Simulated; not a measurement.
# 1T-BiSBr monolayer in a perpendicular field

What dipole does a perpendicular field induce in the 1T-BiSBr monolayer, and does the gap follow? A positive field points along +c.

Main program and level: unnamed code; plane-wave DFT, PBE-D3(BJ), built-in PAW.

### Step 1. The starting structure

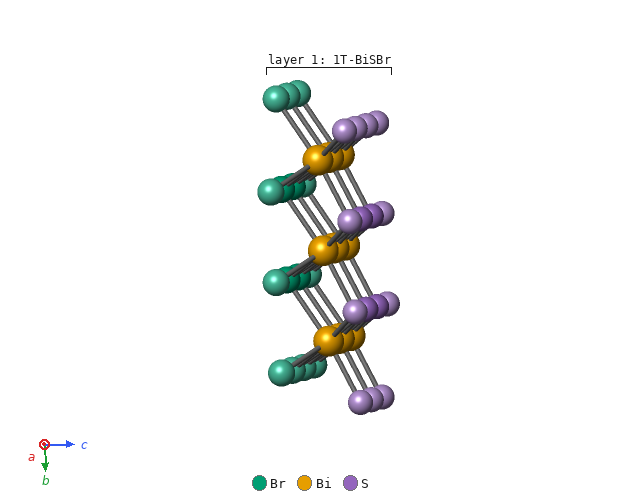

The starting structure, seen from the side, with the c axis across the page (bromine teal, bismuth orange, sulfur purple). 2×2×1 cells are drawn. Some periodic images of atoms are drawn too.

The cell holds 3 atoms: 1 Br, 1 Bi and 1 S. Cell: a = 4.156 Å, b = 4.156 Å, c = 36.800 Å, α = 90.0°, β = 90.0°, γ = 120.0°. Vacuum lies along c.

### Step 2. Relaxation

The starting cell is a guess, so the in-plane lattice and the atoms are relaxed first, with the slab cut off from its images along the normal.

File input.yaml:

```yaml
crystal:
  lattice:
    - [4.15625, 0.0, 0.0]
    - [-2.078125, 3.5994180845, 0.0]
    - [0.0, 0.0, 36.8000743248]
  atoms:
    - { symbol: Br, position: [0.6666666667, 0.3333333333, 0.4605968958] }
    - { symbol: Bi, position: [0.0, 0.0, 0.5052766157] }
    - { symbol: S, position: [0.3333333333, 0.6666666667, 0.5394031042] }
  periodic: [true, true, false]
kpoints:
  mp_grid: { grid: [12, 12, 1] }
hamiltonian:
  xc: pbe
  dispersion: d3bj
scf:
  occupations: { method: fermi_dirac, width: 0.05 }
  convergence: { dr2_threshold: 1.0e-09 }
relax:
  f_tol: 0.004
  max_steps: 90
  cell: {}
output:
  write_potential: true
  write_density: true
  volumetric_format: npy
```

On the command line:

```console
$ dft run input.yaml --threads 2 --pin off --max-ram 3072MiB --backend cpu --events-out ev --progress --plain --runs-dir out
```

Then come: single point, field 0; atoms held, field 0.1 V/Å; single point, field -0.1 V/Å; response, atoms held. Settings of the main run: cutoff 420 eV, 12×12×1 k-mesh, smearing width 0.02585 eV, 1 layers, stack 1T-BiSBr monolayer.

Before running: what should come out for the gap without field; and equivalent conductor thickness, atoms held?

The induced dipole equals that of a perfect conductor 5.06 Å thick, while the outer atoms lie 3.39 Å apart; an out-of-plane ε follows only once a thickness t is chosen, by 1 − 1/ε = 5.06 Å / t. The gap stays within 0.01 eV of 1.84 eV over the fields run, up to 0.1 V/Å in size. Semilocal functionals give gaps that are too small, and excitons are not included.

```
gap without field                          : 1.84 eV
ionisation energy, upper face              : 6.58 eV
electron affinity, upper face              : 4.74 eV
equivalent conductor thickness, atoms held : 5.06 Å
```

Spin-orbit coupling is left out, which matters for the bands of elements this heavy.

Measured cost of this study's runs, whether or not they are used above (PBE-D3(BJ), BiSBr, 3 atoms, k-mesh 12×12×1, cutoff 420 eV), all on 2 threads of Intel Xeon Platinum 8259CL at 2.50GHz (Skylake/Cascade Lake), shared host:

| run | runs | wall time |
| --- | --- | --- |
| cell relaxation | 1 | 72 s |
| SCF, bands and DOS | 1 | 10 s |
| SCF and bands | 2 | 11 s each |

[Logs are printed without paths, hosts, clocks, repeated set-up lines and the standing remarks that a program may print on its own settings, such as how far it seeks lower states.]

[Hosts, paths, dates, database ids (printed as entryN), source tags and the programs' standing remarks are cut or masked in the printed files.]

[Maps of the electrostatic potential energy from the program leave out the sawtooth potential of an applied field or a dipole correction, so their vacuum need not be flat; planar profiles and work functions include it.]
